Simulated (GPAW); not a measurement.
Property calculation of AlH3 (part 1 of 3)

System: AlH3.
Method: LDA (PW92)/sz(dzp), RKS, scalar-relativistic datasets (GPAW 26.7.0).

The geometry comes from this level: GFN2-xTB. Figures and captions count atoms from 1; the log counts them from 0 in places.

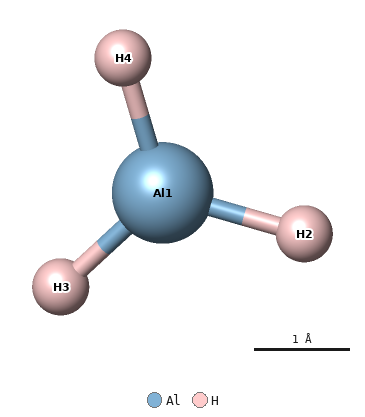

**Figure 1.** The structure as given in the input (ball-and-stick view, seen at a tilt; atoms are numbered from 1 in the order of the input). Sticks mark near contacts. Bond lengths as drawn: Al–H 1.55 Å.

Input file (sp.py)
```python
import numpy as np
from ase import Atoms
from ase.units import Debye
from gpaw import GPAW
from gpaw.external import static_polarizability

# Geometry
atoms = Atoms(['Al', 'H', 'H', 'H'],
    positions=[[ -0.000010,  -0.000020,   0.000020],
               [  1.552650,  -0.030520,   0.014610],
               [ -0.749810,   1.359840,  -0.019120],
               [ -0.802830,  -1.329300,   0.004480]])
atoms.center(vacuum=5.0)

# Calculator
calc = GPAW(mode='lcao',
            xc='LDA',
            h=0.15,
            convergence={'density': 1e-06},
            maxiter=80,
            basis='sz(dzp)',
            legacy_gpaw=True,
            symmetry='off',
            txt='-')
atoms.calc = calc

energy = atoms.get_potential_energy()
print(f'Energy = {energy:.5f} eV')
forces = atoms.get_forces()
print('Forces (eV/Ang)')
for symbol, f in zip(atoms.symbols, forces):
    print(f'{symbol:2} {f[0]:9.4f} {f[1]:9.4f} {f[2]:9.4f}')
dipole = atoms.get_dipole_moment() / Debye
print(f'Dipole = {np.linalg.norm(dipole):.3f} D')
homo, lumo = calc.get_homo_lumo()
print(f'HOMO = {homo:.3f} eV')
print(f'LUMO                    {lumo:.3f} eV')
print(f'Gap                     {lumo - homo:.3f} eV')

alpha = static_polarizability(atoms)
print('Polarizability tensor (e Ang^2 / V):')
print(alpha.round(4))
```

Command:
```bash
python sp.py > sp.log
```

The program's output
```
___ ___ ___ _ _ _
 |   |   |_  | | | |
 | | | | | . | | | |
 |__ |  _|___|_____|  26.7.0
 |___|_|

units:  Angstrom and eV
cores:  1
OpenMP: False

Versions:
  Python: 3.12.14
  ASE:    3.29.0
  Numpy:  2.5.5
  Scipy:  1.18.1
  Libxc:  7.0.0

Input parameters:
  basis: sz(dzp)
  convergence: {density: 1e-06}
  h: 0.15
  maxiter: 80
  mode: lcao
  symmetry: off

System changes: positions, numbers, cell, pbc, initial_charges, initial_magmoms

Initialize ...

species:
  Al:
    name:    Aluminium
    Z:       13.0
    valence: 3
    core:    10
    charge:  0.0  # [|e|]
    file:    Al.LDA.gz
    compensation charges:
      type: gauss
      rc: 0.34  # [Å]
      lmax: 2
    cutoffs:
      filter: 1.91  # [Å]
      core: 2.36  # [Å]
    projectors
    | kind |    occ | energy [eV] | rcut [Å] |
    |------|--------|-------------|----------|
    |   3s |  2.000 |      -7.830 |    1.085 |
    |   3p |  1.000 |      -2.783 |    1.085 |
    |    s |        |      19.382 |    1.085 |
    |    p |        |      24.428 |    1.085 |
    |    d |        |       0.000 |    1.085 |

    LCAO basis set for Al:
      Name: sz(dzp)
      File: Al.dzp.basis.gz
      Number of radial functions: 2
      Number of spherical harmonics: 4
        l=0, rc=7.8750 Bohr: 3s-sz confined orbital
        l=1, rc=10.4219 Bohr: 3p-sz confined orbital
      Number of RI-basis functions 0

  H:
    name:    Hydrogen
    Z:       1.0
    valence: 1
    core:    0
    charge:  0.0  # [|e|]
    file:    H.LDA.gz
    compensation charges:
      type: gauss
      rc: 0.15  # [Å]
      lmax: 2
    cutoffs:
      filter: 0.85  # [Å]
      core: 0.53  # [Å]
    projectors
    | kind |    occ | energy [eV] | rcut [Å] |
    |------|--------|-------------|----------|
    |   1s |  1.000 |      -6.353 |    0.476 |
    |    s |        |      20.858 |    0.476 |
    |    p |        |       0.000 |    0.476 |

    LCAO basis set for H:
      Name: sz(dzp)
      File: H.dzp.basis.gz
      Number of radial functions: 1
      Number of spherical harmonics: 1
        l=0, rc=6.4219 Bohr: 1s-sz confined orbital
      Number of RI-basis functions 0

Reference energy: -6614.808182  # eV

Spin-paired calculation

Convergence criteria:
 Maximum [total energy] change in last 3 cyles: 0.0005 eV / valence electron
 Maximum integral of absolute [dens]ity change: 1e-06 electrons / valence electron
 Maximum integral of absolute [eigenst]ate change: 4e-08 eV^2 / valence electron
 Maximum number of scf [iter]ations: 80
 (Square brackets indicate name in SCF output, whereas a 'c' in
 the SCF output indicates the quantity has converged.)

Symmetries present (total): 1

  ( 1  0  0)
  ( 0  1  0)
  ( 0  0  1)

1 k-point (Gamma)
1 k-point in the irreducible part of the Brillouin zone
       k-points in crystal coordinates                weights
   0:     0.00000000    0.00000000    0.00000000          1/1

Wave functions: LCAO
  Diagonalizer: Serial LAPACK
  Atomic Correction: dense with blas
  Data-type: float

Occupation numbers: # Zero width

Eigensolver
   LCAO using direct dense diagonalizer

Densities:
  Coarse grid: 84*84*68 grid
  Fine grid: 168*168*136 grid
  Total Charge: 0.000000

Density mixing:
  Method: separate
  Backend: msr1
  Linear mixing parameter: 0.05
  old densities: 10
  Width of damping distribution: 1.1
  Damping of long wavelength oscillations: 1  # (no daming)

Hamiltonian:
  XC and Coulomb potentials evaluated on a 168*168*136 grid
  Using the LDA Exchange-Correlation functional
  Interpolation: tri-quintic (5. degree polynomial)
  Poisson solver: FastPoissonSolver using
    Stencil: 6*3+1=19 point O(h^6) finite-difference Laplacian
    FFT axes: []
    FST axes: [np.int64(2), np.int64(0), np.int64(1)]

Memory estimate:
  Process memory now: 505.64 MiB
  Calculator: 241.18 MiB
    Density: 172.77 MiB
      Arrays: 93.22 MiB
      Localized functions: 9.12 MiB
      Mixer: 70.43 MiB
    Hamiltonian: 61.65 MiB
      Arrays: 60.97 MiB
      XC: 0.00 MiB
      Poisson: 0.00 MiB
      vbar: 0.68 MiB
    Wavefunctions: 6.76 MiB
      C [qnM]: 0.00 MiB
      S, T [2 x qmm]: 0.00 MiB
      P [aqMi]: 0.00 MiB
      BasisFunctions: 6.76 MiB
      Eigensolver: 0.00 MiB

Total number of cores used: 1

Number of atoms: 4
Number of atomic orbitals: 7
Number of bands in calculation: 7
Number of valence electrons: 6
Bands to converge: occupied

... initialized

Initializing position-dependent things.

Density initialized from atomic densities
         .-----------------------------.
        /|                             |
       / |                             |
      /  |                             |
     /   |                             |
    /    |                             |
   /     |                             |
  /      |                             |
 *       |                             |
 |       |        H                    |
 |       |         Al  H               |
 |       |      H                      |
 |       .-----------------------------.
 |      /                             /
 |     /                             /
 |    /                             /
 |   /                             /
 |  /                             /
 | /                             /
 |/                             /
 *-----------------------------*

Atomic positions and initial magnetic moments

Positions:
   0 Al     5.802820    6.329280    5.019140    ( 0.0000,  0.0000,  0.0000)
   1 H      7.355480    6.298780    5.033730    ( 0.0000,  0.0000,  0.0000)
   2 H      5.053020    7.689140    5.000000    ( 0.0000,  0.0000,  0.0000)
   3 H      5.000000    5.000000    5.023600    ( 0.0000,  0.0000,  0.0000)

Unit cell:
           periodic     x           y           z      points  spacing
  1. axis:    no    12.355480    0.000000    0.000000    84     0.1471
  2. axis:    no     0.000000   12.689140    0.000000    84     0.1511
  3. axis:    no     0.000000    0.000000   10.033730    68     0.1476

  Lengths:  12.355480  12.689140  10.033730
  Angles:   90.000000  90.000000  90.000000

Effective grid spacing dv^(1/3) = 0.1486

iter:   1 00:00:14   -11.441783        c
iter:   2 00:00:16   -11.295877        c -0.49
iter:   3 00:00:18   -10.464448        c -0.52
iter:   4 00:00:20   -10.463776        c -1.41
iter:   5 00:00:23   -10.463620c       c -1.62
iter:   6 00:00:26   -10.463619c       c -2.93
iter:   7 00:00:29   -10.463619c       c -4.18
iter:   8 00:00:32   -10.463619c       c -4.71
iter:   9 00:00:35   -10.463619c       c -5.99
iter:  10 00:00:38   -10.463619c       c -7.19c

Converged after 10 iterations.

Dipole moment: (0.000120, 0.000004, 0.000037) |e|*Ang

Energy contributions relative to reference atoms: (reference = -6614.808182)

Kinetic:         -3.483624
Potential:       +0.753874
External:        +0.000000
XC:              -7.731814
Entropy (-ST):   +0.000000
Local:           -0.002056
SIC:             +0.000000
--------------------------
Free energy:    -10.463619
Extrapolated:   -10.463619

 Band  Eigenvalues  Occupancy
    0    -12.19896    2.00000
    1     -8.65063    2.00000
    2     -8.65022    2.00000
    3     -4.03644    0.00000
    4      0.62317    0.00000
    5      2.56253    0.00000
    6      2.56299    0.00000

Fermi level: -6.34333

Gap: 4.614 eV
Transition (v -> c):
  (s=0, k=0, n=2, [0.00, 0.00, 0.00]) -> (s=0, k=0, n=3, [0.00, 0.00, 0.00])
No difference between direct/indirect transitions
Energy = -10.46362 eV

Forces in eV/Ang:
  0 Al    0.00163    0.00195   -0.00015
  1 H     1.82541   -0.03222    0.01796
  2 H    -0.88254    1.60334   -0.02554
  3 H    -0.94710   -1.56803    0.00775

Forces (eV/Ang)
Al    0.0016    0.0020   -0.0001
H     1.8254   -0.0322    0.0180
H    -0.8825    1.6033   -0.0255
H    -0.9471   -1.5680    0.0078
Dipole = 0.001 D
HOMO = -8.650 eV
LUMO                    -4.036 eV
Gap                     4.614 eV

  ___ ___ ___ _ _ _
 |   |   |_  | | | |
 | | | | | . | | | |
 |__ |  _|___|_____|  26.7.0
 |___|_|

units:  Angstrom and eV
cores:  1
OpenMP: False

Versions:
  Python: 3.12.14
  ASE:    3.29.0
  Numpy:  2.5.5
  Scipy:  1.18.1
  Libxc:  7.0.0

Input parameters:
  basis: sz(dzp)
  convergence: {density: 1e-06}
  external: {direction: [np.float64(1.0), np.float64(0.0), np.float64(0.0)],
             name: ConstantElectricField,
             strength: 0.01}
  h: 0.15
  maxiter: 80
  mode: lcao
  symmetry: off

System changes: positions, numbers, cell, pbc, initial_charges, initial_magmoms

Initialize ...

species:
  Al:
    name:    Aluminium
    Z:       13.0
    valence: 3
    core:    10
    charge:  0.0  # [|e|]
    file:    Al.LDA.gz
    compensation charges:
      type: gauss
      rc: 0.34  # [Å]
      lmax: 2
    cutoffs:
      filter: 1.91  # [Å]
      core: 2.36  # [Å]
    projectors
    | kind |    occ | energy [eV] | rcut [Å] |
    |------|--------|-------------|----------|
    |   3s |  2.000 |      -7.830 |    1.085 |
    |   3p |  1.000 |      -2.783 |    1.085 |
    |    s |        |      19.382 |    1.085 |
    |    p |        |      24.428 |    1.085 |
    |    d |        |       0.000 |    1.085 |

    LCAO basis set for Al:
      Name: sz(dzp)
      File: Al.dzp.basis.gz
      Number of radial functions: 2
      Number of spherical harmonics: 4
        l=0, rc=7.8750 Bohr: 3s-sz confined orbital
        l=1, rc=10.4219 Bohr: 3p-sz confined orbital
      Number of RI-basis functions 0

  H:
    name:    Hydrogen
    Z:       1.0
    valence: 1
    core:    0
    charge:  0.0  # [|e|]
    file:    H.LDA.gz
    compensation charges:
      type: gauss
      rc: 0.15  # [Å]
      lmax: 2
    cutoffs:
      filter: 0.85  # [Å]
      core: 0.53  # [Å]
    projectors
    | kind |    occ | energy [eV] | rcut [Å] |
    |------|--------|-------------|----------|
    |   1s |  1.000 |      -6.353 |    0.476 |
    |    s |        |      20.858 |    0.476 |
    |    p |        |       0.000 |    0.476 |

    LCAO basis set for H:
      Name: sz(dzp)
      File: H.dzp.basis.gz
      Number of radial functions: 1
      Number of spherical harmonics: 1
        l=0, rc=6.4219 Bohr: 1s-sz confined orbital
      Number of RI-basis functions 0

Reference energy: -6614.808182  # eV

Spin-paired calculation

Convergence criteria:
 Maximum [total energy] change in last 3 cyles: 0.0005 eV / valence electron
 Maximum integral of absolute [dens]ity change: 1e-06 electrons / valence electron
 Maximum integral of absolute [eigenst]ate change: 4e-08 eV^2 / valence electron
 Maximum number of scf [iter]ations: 80
 (Square brackets indicate name in SCF output, whereas a 'c' in
 the SCF output indicates the quantity has converged.)

Symmetries present (total): 1

  ( 1  0  0)
  ( 0  1  0)
  ( 0  0  1)

1 k-point (Gamma)
1 k-point in the irreducible part of the Brillouin zone
       k-points in crystal coordinates                weights
   0:     0.00000000    0.00000000    0.00000000          1/1

Wave functions: LCAO
  Diagonalizer: Serial LAPACK
  Atomic Correction: dense with blas
  Data-type: float

Occupation numbers: # Zero width

Eigensolver
   LCAO using direct dense diagonalizer

Densities:
  Coarse grid: 84*84*68 grid
  Fine grid: 168*168*136 grid
  Total Charge: 0.000000

Density mixing:
  Method: separate
  Backend: msr1
  Linear mixing parameter: 0.05
  old densities: 10
  Width of damping distribution: 1.1
  Damping of long wavelength oscillations: 1  # (no daming)

Hamiltonian:
  XC and Coulomb potentials evaluated on a 168*168*136 grid
  Using the LDA Exchange-Correlation functional
  External potential:
    Constant electric field: (0.010, 0.000, 0.000) V/Ang
  Interpolation: tri-quintic (5. degree polynomial)
  Poisson solver: FastPoissonSolver using
    Stencil: 6*3+1=19 point O(h^6) finite-difference Laplacian
    FFT axes: []
    FST axes: [np.int64(2), np.int64(0), np.int64(1)]

Memory estimate:
  Process memory now: 898.55 MiB
  Calculator: 241.18 MiB
    Density: 172.77 MiB
      Arrays: 93.22 MiB
      Localized functions: 9.12 MiB
      Mixer: 70.43 MiB
    Hamiltonian: 61.65 MiB
      Arrays: 60.97 MiB
      XC: 0.00 MiB
      Poisson: 0.00 MiB
      vbar: 0.68 MiB
    Wavefunctions: 6.76 MiB
      C [qnM]: 0.00 MiB
      S, T [2 x qmm]: 0.00 MiB
      P [aqMi]: 0.00 MiB
      BasisFunctions: 6.76 MiB
      Eigensolver: 0.00 MiB

Total number of cores used: 1

Number of atoms: 4
Number of atomic orbitals: 7
Number of bands in calculation: 7
Number of valence electrons: 6
Bands to converge: occupied

... initialized

Initializing position-dependent things.
```

The GPAW run behind this (4 atoms in its input) needed 2.5 min (wall time) on one thread of AMD EPYC (Zen 3). The host was shared, so the time is rough.
